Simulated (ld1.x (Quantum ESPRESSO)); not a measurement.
# Run report: Pt, pseudopotential generation

- system: platinum (Pt, Z = 78), core [Kr] 4d10, reference valence 4f14 5s2 5p6 5d9 6s0 6p0 (an ion of charge +1), valence charge 32.
- method: PAW potential, PBE, scalar-relativistic, made with ld1.x (Quantum ESPRESSO) 7.5

**Results in brief**

- outcome: generated, but the overlap operator is not positive, so unusable; 4f isn't converged at 400 Ry in the Bessel test
- configuration tests: test run stopped at test 1 of 7 (negative rho)
- lowest eigenvalue of the overlap operator S in a Bessel basis (separate test): -0.38 (d channel); it is negative, so in a basis up to 400 Ry S is not positive definite
- range over which the phases arctan(r u′/u) at the test radius agree within 0.05 rad (a looser test near the poles than one of phase shifts): s: over the whole range computed; p: over the whole range computed; d: over the whole range computed; f: over the whole range computed
- hardware: 1 CPU thread, shared host
- wall time: 2 s

**Remarks**

In the spherical-Bessel test 4f stands at −5.697 Ry at the top cutoff of 400 Ry, still falling, against −5.752 Ry all-electron. So the potential is too hard for plane waves up to 400 Ry. No cutoff can be given, and the search for ghost states has no verdict. The p and d channels couldn't be tested for ghost states or cutoffs, since the overlap operator isn't positive definite there.

**Input file**
```
 &input
   title='Pt', zed=78., rel=1, dft='PBE', iswitch=3,
   config='[Xe] 4f14 5d9 6s0 6p0',
   nld=4, rlderiv=1.85, eminld=-10.0, emaxld=5.0, deld=0.04
 /
 &inputp
   pseudotype=3, lpaw=.true., tm=.true., lloc=-1, rcloc=1.65,
   nlcc=.true., rcore=0.35,
   which_augfun='BESSEL', rmatch_augfun=0.35,
   file_pseudopw='Pt.UPF', file_wfcaegen='ae.wfc', file_wfcncgen='nc.wfc', file_beta='beta', file_chi='chi', file_wfcusgen='us.wfc'
 /
8
5S  1  0   2.00   0.00  1.25  1.70  0.0
6S  2  0   0.00   0.00  1.25  1.70  0.0
5P  2  1   6.00   0.00  1.45  1.60  0.0
6P  3  1   0.00   0.00  1.45  1.60  0.0
5D  3  2   9.00   0.00  1.10  1.40  0.0
5D  3  2   0.00   0.30  1.10  1.40  0.0
4F  4  3  14.00   0.00  0.45  0.55  0.0
4F  4  3   0.00  -4.00  0.45  0.55  0.0
 &test
   configts(1)='4f14 5s2 5p6 5d9 6s0 6p0'
 /
```

**Input of the test run**
```
 &input
   title='Pt', zed=78., rel=1, dft='PBE', iswitch=2,
   config='[Xe] 4f14 5d9 6s0 6p0'
 /
 &test
   file_pseudo='Pt.UPF', nconf=8,
   configts(1)='4f14 5s2 5p6 5d9 6s0 6p0',
   configts(2)='4f14 5s2 5p6 5d9 6s1 6p0',
   configts(3)='4f14 5s2 5p6 5d8 6s0 6p0',
   configts(4)='4f14 5s2 5p6 5d7 6s0 6p0',
   configts(5)='4f14 5s2 5p6 5d9 6s0.5 6p0',
   configts(6)='4f14 5s2 5p6 5d9.5 6s0.5 6p0',
   configts(7)='4f14 5s2 5p6 5d9 6s0 6p1',
   configts(8)='4f14 5s2 5p6 5d10 6s0 6p0'
 /
```

Launched with:
```bash
ld1.x < Pt.in > Pt.out
```

**The program's output**
```
     Program LD1 v.7.5
     --------------------------- All-electron run ----------------------------

     Pt
     scalar relativistic calculation

     atomic number is 78.00
     dft =PBE   lsd =0 sic =0 latt =0  beta=0.20 tr2=1.0E-14
     Exchange-correlation= PBE
                           (   1   4   3   4   0   0   0)
     mesh =1277 r(mesh) =  98.81913 a.u. xmin = -7.00 dx = 0.01250
     1 Ry =  13.60569312 eV, c = 137.03599908

     n l     nl                  e(Ry)          e(Ha)          e(eV)
     1 0     1S 1( 2.00)     -5765.7841     -2882.8921    -78447.4895
     2 0     2S 1( 2.00)     -1013.3706      -506.6853    -13787.6097
     2 1     2P 1( 6.00)      -878.1776      -439.0888    -11948.2153
     3 0     3S 1( 2.00)      -238.4938      -119.2469     -3244.8731
     3 1     3P 1( 6.00)      -199.1315       -99.5658     -2709.3227
     4 0     4S 1( 2.00)       -51.7221       -25.8610      -703.7146
     4 1     4P 1( 6.00)       -38.8164       -19.4082      -528.1239
     3 2     3D 1(10.00)      -156.4888       -78.2444     -2129.1387
     5 0     5S 1( 2.00)        -8.0887        -4.0443      -110.0522
     5 1     5P 1( 6.00)        -4.7263        -2.3631       -64.3041
     4 2     4D 1(10.00)       -23.1535       -11.5768      -315.0197
     4 3     4F 1(14.00)        -5.7524        -2.8762       -78.2660
     5 2     5D 1( 9.00)        -1.0513        -0.5257       -14.3038
     6 0     6S 1( 0.00)        -0.9467        -0.4733       -12.8799
     6 1     6P 1( 0.00)        -0.4893        -0.2447        -6.6574

     final scf error:  1.7E-15 reached in  33 iterations

     Etot =  -36826.365005 Ry,  -18413.182502 Ha, -501048.221089 eV

     Ekin =   41082.626918 Ry,   20541.313459 Ha,  558957.614528 eV
     Encl =  -91479.479775 Ry,  -45739.739888 Ha,-1244641.728876 eV
     Eh   =   14278.471098 Ry,    7139.235549 Ha,  194268.496030 eV
     Exc  =    -707.983245 Ry,    -353.991623 Ha,   -9632.602771 eV

     normalization and overlap integrals

     s(1S/1S) =  1.000000  <r> =   0.0171  <r2> =    0.0004  r(max) =   0.0106
     s(2S/2S) =  1.000000  <r> =   0.0723  <r2> =    0.0062  r(max) =   0.0612
     s(2P/2P) =  1.000000  <r> =   0.0652  <r2> =    0.0052  r(max) =   0.0507
     s(3S/3S) =  1.000000  <r> =   0.1871  <r2> =    0.0400  r(max) =   0.1726
     s(3P/3P) =  1.000000  <r> =   0.1882  <r2> =    0.0411  r(max) =   0.1726
     s(4S/4S) =  1.000000  <r> =   0.4150  <r2> =    0.1944  r(max) =   0.3890
     s(4P/4P) =  1.000000  <r> =   0.4419  <r2> =    0.2219  r(max) =   0.4089
     s(3D/3D) =  1.000000  <r> =   0.1704  <r2> =    0.0340  r(max) =   0.1396
     s(5S/5S) =  1.000000  <r> =   0.9530  <r2> =    1.0195  r(max) =   0.8657
     s(5P/5P) =  1.000000  <r> =   1.1053  <r2> =    1.3835  r(max) =   0.9810
     s(4D/4D) =  1.000000  <r> =   0.4682  <r2> =    0.2534  r(max) =   0.4193
     s(4F/4F) =  1.000000  <r> =   0.5162  <r2> =    0.3248  r(max) =   0.3842
     s(5D/5D) =  1.000000  <r> =   1.6458  <r2> =    3.2356  r(max) =   1.2596
     s(6S/6S) =  1.000000  <r> =   2.7084  <r2> =    8.3196  r(max) =   2.2951
     s(6P/6P) =  1.000000  <r> =   3.7191  <r2> =   15.7816  r(max) =   3.0981

     ------------------------ End of All-electron run ------------------------

     --------------------- Generating PAW atomic setup --------------------

      Generating local potential from pseudized AE potential:
      Matching radius rcloc =   1.6500

      Local pseudo, rcloc= 1.638 Estimated cut-off energy=     9.22 Ry

      Computing core charge for nlcc:

       r > 0.35 : true rho core
       r < 0.35 : rho core = a sin(br)/r    a= 151.95  b=   5.02

      Integrated core pseudo-charge :  21.98
      Wfc-us  5S rcutus= 1.679  Estimated cut-off energy=    20.20 Ry
      Wfc-us  6S rcutus= 1.679  Estimated cut-off energy=    40.99 Ry
      Wfc-us  5P rcutus= 1.597  Estimated cut-off energy=    33.11 Ry
      Wfc-us  6P rcutus= 1.597  Estimated cut-off energy=    59.22 Ry
      Wfc-us  5D rcutus= 1.410  Estimated cut-off energy=    56.59 Ry
      Wfc-us  5D rcutus= 1.410  Estimated cut-off energy=    59.67 Ry
      Wfc-us  4F rcutus= 0.545  Estimated cut-off energy=   524.96 Ry
      Wfc-us  4F rcutus= 0.545  Estimated cut-off energy=   531.48 Ry

     Required augmentation: BESSEL   radius:    0.350000
     Suggested rho cutoff for augmentation:1247.94 Ry

     Estimated PAW energy =-1673.662912 Ryd

     The PAW screened D coefficients
     6.72729     6.08162     0.00000     0.00000     0.00000     0.00000
     0.00000     0.00000
     6.08162     3.55810     0.00000     0.00000     0.00000     0.00000
     0.00000     0.00000
     0.00000     0.00000     0.94597     0.78473     0.00000     0.00000
     0.00000     0.00000
     0.00000     0.00000     0.78473     0.22397     0.00000     0.00000
     0.00000     0.00000
     0.00000     0.00000     0.00000     0.00000    -0.03886    -0.04083
     0.00000     0.00000
     0.00000     0.00000     0.00000     0.00000    -0.04083    -0.03766
     0.00000     0.00000
     0.00000     0.00000     0.00000     0.00000     0.00000     0.00000
   -48.43161   -29.70281
     0.00000     0.00000     0.00000     0.00000     0.00000     0.00000
   -29.70281   -18.41774

     The PAW descreened D coefficients (US)
    -6.82482    -8.74947     0.00000     0.00000     0.00000     0.00000
     0.00000     0.00000
    -8.74947    -6.94983     0.00000     0.00000     0.00000     0.00000
     0.00000     0.00000
     0.00000     0.00000    -4.05447    -3.64038     0.00000     0.00000
     0.00000     0.00000
     0.00000     0.00000    -3.64038    -1.98997     0.00000     0.00000
     0.00000     0.00000
     0.00000     0.00000     0.00000     0.00000    -2.44664    -1.93750
     0.00000     0.00000
     0.00000     0.00000     0.00000     0.00000    -1.93750    -1.53139
     0.00000     0.00000
     0.00000     0.00000     0.00000     0.00000     0.00000     0.00000
   -47.84854   -29.24413
     0.00000     0.00000     0.00000     0.00000     0.00000     0.00000
   -29.24413   -18.07407

     ------------------- End of pseudopotential generation -------------------

     --------------------------- All-electron run ----------------------------

     Pt
     scalar relativistic calculation

     atomic number is 78.00
     dft = SLA  PW   PBX  PBC   lsd =0 sic =0 latt =0  beta=0.20 tr2=1.0E-14
     Exchange-correlation=  SLA  PW   PBX  PBC
                           (   1   4   3   4   0   0   0)
     mesh =1277 r(mesh) =  98.81913 a.u. xmin = -7.00 dx = 0.01250
     1 Ry =  13.60569312 eV, c = 137.03599908

     n l     nl                  e(Ry)          e(Ha)          e(eV)
     1 0     1S 1( 2.00)     -5765.7841     -2882.8921    -78447.4895
     2 0     2S 1( 2.00)     -1013.3706      -506.6853    -13787.6097
     2 1     2P 1( 6.00)      -878.1776      -439.0888    -11948.2153
     3 0     3S 1( 2.00)      -238.4938      -119.2469     -3244.8731
     3 1     3P 1( 6.00)      -199.1315       -99.5658     -2709.3227
     4 0     4S 1( 2.00)       -51.7221       -25.8610      -703.7146
     4 1     4P 1( 6.00)       -38.8164       -19.4082      -528.1239
     3 2     3D 1(10.00)      -156.4888       -78.2444     -2129.1387
     5 0     5S 1( 2.00)        -8.0887        -4.0443      -110.0522
     5 1     5P 1( 6.00)        -4.7263        -2.3631       -64.3041
     4 2     4D 1(10.00)       -23.1535       -11.5768      -315.0197
     4 3     4F 1(14.00)        -5.7524        -2.8762       -78.2660
     5 2     5D 1( 9.00)        -1.0513        -0.5257       -14.3038
     6 0     6S 1( 0.00)        -0.9467        -0.4733       -12.8799
     6 1     6P 1( 0.00)        -0.4893        -0.2447        -6.6574

     final scf error:  1.7E-15 reached in  33 iterations

     Etot =  -36826.365005 Ry,  -18413.182502 Ha, -501048.221089 eV

     Ekin =   41082.626918 Ry,   20541.313459 Ha,  558957.614528 eV
     Encl =  -91479.479775 Ry,  -45739.739888 Ha,-1244641.728876 eV
     Eh   =   14278.471098 Ry,    7139.235549 Ha,  194268.496030 eV
     Exc  =    -707.983245 Ry,    -353.991623 Ha,   -9632.602771 eV

     normalization and overlap integrals

     s(1S/1S) =  1.000000  <r> =   0.0171  <r2> =    0.0004  r(max) =   0.0106
     s(2S/2S) =  1.000000  <r> =   0.0723  <r2> =    0.0062  r(max) =   0.0612
     s(2P/2P) =  1.000000  <r> =   0.0652  <r2> =    0.0052  r(max) =   0.0507
     s(3S/3S) =  1.000000  <r> =   0.1871  <r2> =    0.0400  r(max) =   0.1726
     s(3P/3P) =  1.000000  <r> =   0.1882  <r2> =    0.0411  r(max) =   0.1726
     s(4S/4S) =  1.000000  <r> =   0.4150  <r2> =    0.1944  r(max) =   0.3890
     s(4P/4P) =  1.000000  <r> =   0.4419  <r2> =    0.2219  r(max) =   0.4089
     s(3D/3D) =  1.000000  <r> =   0.1704  <r2> =    0.0340  r(max) =   0.1396
     s(5S/5S) =  1.000000  <r> =   0.9530  <r2> =    1.0195  r(max) =   0.8657
     s(5P/5P) =  1.000000  <r> =   1.1053  <r2> =    1.3835  r(max) =   0.9810
     s(4D/4D) =  1.000000  <r> =   0.4682  <r2> =    0.2534  r(max) =   0.4193
     s(4F/4F) =  1.000000  <r> =   0.5162  <r2> =    0.3248  r(max) =   0.3842
     s(5D/5D) =  1.000000  <r> =   1.6458  <r2> =    3.2356  r(max) =   1.2596
     s(6S/6S) =  1.000000  <r> =   2.7084  <r2> =    8.3196  r(max) =   2.2951
     s(6P/6P) =  1.000000  <r> =   3.7191  <r2> =   15.7816  r(max) =   3.0981

     ------------------------ End of All-electron run ------------------------

     Computing logarithmic derivative in   1.84423
     Computing logarithmic derivative in   1.84423
     Computing the partial wave expansion
     R is outside the sphere for l=    0 j= 0.00
     R is outside the sphere for l=    0 j= 0.00
     R is outside the sphere for l=    1 j= 0.00
     R is outside the sphere for l=    1 j= 0.00
     R is outside the sphere for l=    2 j= 0.00
     R is outside the sphere for l=    2 j= 0.00
     R is outside the sphere for l=    3 j= 0.00
     R is outside the sphere for l=    3 j= 0.00

     ---------------------- Testing the pseudopotential ----------------------

     Pt
     scalar relativistic calculation

     atomic number is 78.00   valence charge is 32.00
     dft = SLA  PW   PBX  PBC   lsd =0 sic =0 latt =0  beta=0.20 tr2=1.0E-14
     mesh =1277 r(mesh) =  98.81913 xmin = -7.00 dx = 0.01250

     n l     nl             e AE (Ry)        e PS (Ry)    De AE-PS (Ry)
     4 3     4F   1(14.00)       -5.75245       -5.75245        0.00001
     1 0     5S   1( 2.00)       -8.08868       -8.08869        0.00000
     2 1     5P   1( 6.00)       -4.72626       -4.72627        0.00000
     3 2     5D   1( 9.00)       -1.05131       -1.05132        0.00001
     2 0     6S   1( 0.00)       -0.94666       -0.94666        0.00000
     3 1     6P   1( 0.00)       -0.48931       -0.48930       -0.00001

     eps = 1.1E-15  iter = 11

     Etot =  -36826.365005 Ry,  -18413.182502 Ha, -501048.221089 eV
     Etotps = -1673.662943 Ry,    -836.831472 Ha,  -22771.344395 eV

     Ekin =    1737.184994 Ry,     868.592497 Ha,   23635.605921 eV
     Encl =   -3659.381121 Ry,   -1829.690560 Ha,  -49788.416551 eV
     Ehrt =     956.516418 Ry,     478.258209 Ha,   13014.068848 eV
     Ecxc =    -707.983234 Ry,    -353.991617 Ha,   -9632.602613 eV
     (Ecc =     -95.891876 Ry,     -47.945938 Ha,   -1304.675435 eV)

     ---------------------- End of pseudopotential test ----------------------
```

**Output of the test run (extracts)**
```
     ---------------------- Testing the pseudopotential ----------------------

     Pt
     scalar relativistic calculation

     atomic number is 78.00   valence charge is 32.00
     dft =SLA  PW   PBX  PBC   lsd =0 sic =0 latt =0  beta=0.20 tr2=1.0E-14
     mesh =1277 r(mesh) =  98.81913 xmin = -7.00 dx = 0.01250

     n l     nl             e AE (Ry)        e PS (Ry)    De AE-PS (Ry)
     4 3     4F   1(14.00)       -5.75245       -5.75245        0.00001
     1 0     5S   1( 2.00)       -8.08868       -8.08869        0.00000
     2 1     5P   1( 6.00)       -4.72626       -4.72627        0.00000
     3 2     5D   1( 9.00)       -1.05131       -1.05132        0.00001
     2 0     6S   1( 0.00)       -0.94666       -0.94666        0.00000
     3 1     6P   1( 0.00)       -0.48931       -0.48930       -0.00001

     eps = 1.4E-15  iter = 11

     Etot =  -36826.365005 Ry,  -18413.182502 Ha, -501048.221089 eV
     Etotps = -1673.662943 Ry,    -836.831472 Ha,  -22771.344397 eV

     Ekin =    1737.184994 Ry,     868.592497 Ha,   23635.605925 eV
     Encl =   -3659.381121 Ry,   -1829.690561 Ha,  -49788.416559 eV
     Ehrt =     956.516418 Ry,     478.258209 Ha,   13014.068850 eV
     Ecxc =    -707.983234 Ry,    -353.991617 Ha,   -9632.602613 eV
     (Ecc =     -95.891876 Ry,     -47.945938 Ha,   -1304.675435 eV)

     ---------------------- End of pseudopotential test ----------------------
```

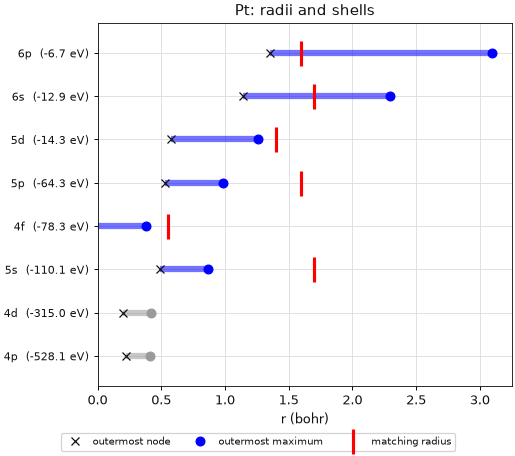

Outer shells of the all-electron reference atom: each bar runs from the outermost node (or the nucleus) to the outermost maximum of u(r); the tick is the radius chosen for the pseudo-wave. Shells without a tick have no pseudo-wave of their own. Levels, nodes and maxima are from ld1.x, scalar-relativistic.

- Radii against the shells: 5s: 1.70 bohr, outside the maximum; 4f: 0.55 bohr, outside the maximum; 5p: 1.60 bohr, outside the maximum; 5d: 1.40 bohr, outside the maximum; 6s: 1.70 bohr, between node and maximum; 6p: 1.60 bohr, between node and maximum. In the spherical-Bessel test 4f stands at −5.697 Ry at the top cutoff of 400 Ry, still falling, against −5.752 Ry all-electron. So the potential is too hard for plane waves up to 400 Ry. No cutoff can be given, and the search for ghost states has no verdict. The p and d channels couldn't be tested for ghost states or cutoffs, since the overlap operator isn't positive definite there.

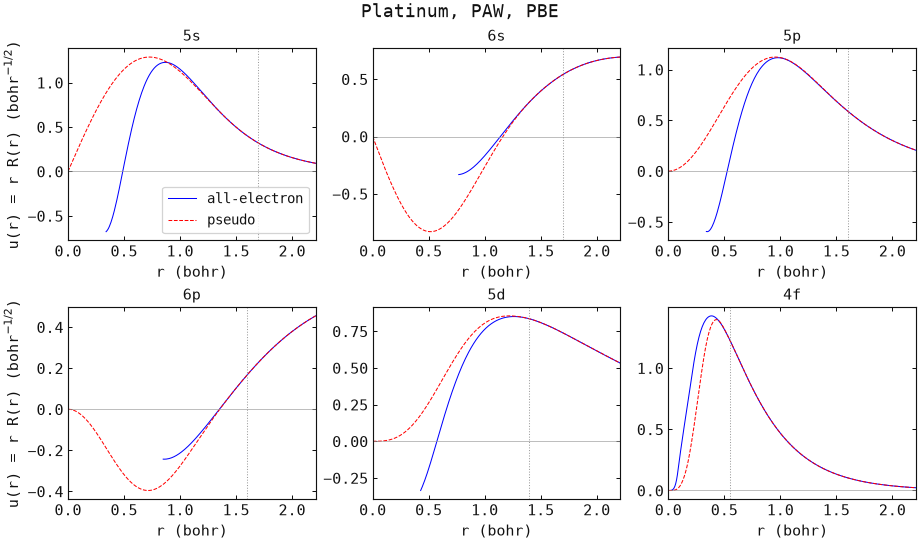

Pseudo-waves (dashed) against the all-electron radial functions (solid). Dotted lines mark the matching radii. The innermost oscillations of some all-electron curves aren't drawn. Pseudo-waves: 5s has no node; 6s has a node at about 1.2 bohr; 5p has no node; 6p has a node at about 1.4 bohr; 5d has no node; 4f has no node. A node in 6s and 6p is allowed, since a lower shell of the same l is also in the valence.
